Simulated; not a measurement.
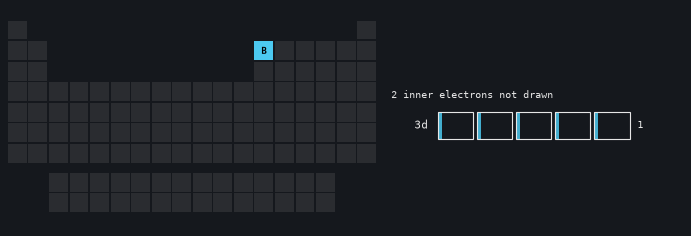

Left, the place of boron in the periodic table; right, the outer shells as the input fills them: a box for each of the 2l + 1 orbitals, shaded by the share of the shell that is filled, with the electron count at the right.

## B²⁺: atomic calculation

- system: B²⁺, configuration [He] 3d1.
- method: non-relativistic Kohn-Sham, revTPSS, spin-polarised, spherical densities, point nucleus (a radial solver)

**Input file**
```
Z 5
configuration [He] 3d1
relativity non-relativistic
functional revtpss,revtpss
spin polarised
nucleus point
```

Energies in input and log are in hartree, lengths in bohr.

The run was one of a batch that the task file lists, launched with:
```bash
python <driver script> task.json out
```

**The program's output**
```
1s      1   1.0000          -8.86792631
1s      2   1.0000          -8.86736820
3d      2   0.0000          -0.56615864
Etot 4.5411501425162547e+42
Ekin 6.39073922026842e+21
Encl -1.0675260323908324e+22
Eh 4.541150142516269e+42
Exc -1.3958004229509511e+28
err 7.3252729779215295e+31
it 19
```

**Outcome**

```
                   quantity                                                     value
                    outcome                                             not converged
               total energy  4541150142516254652547718896639760660430848.0000 hartree
             kinetic energy                       6390739220268420431872.0000 hartree
    electron–nucleus energy                     −10675260323908324163584.0000 hartree
             Hartree energy  4541150142516268888858170678512922000359424.0000 hartree
exchange–correlation energy               −13958004229509511332572954624.0000 hartree
             SCF iterations                                                        19
                   hardware                                 1 CPU thread, shared host
```

**What went wrong**

The run did not meet its convergence test in 19 iterations, so its last values are not results.

Run time: the run behind this lasted 0.13 s of wall time on one thread (processor not recorded).
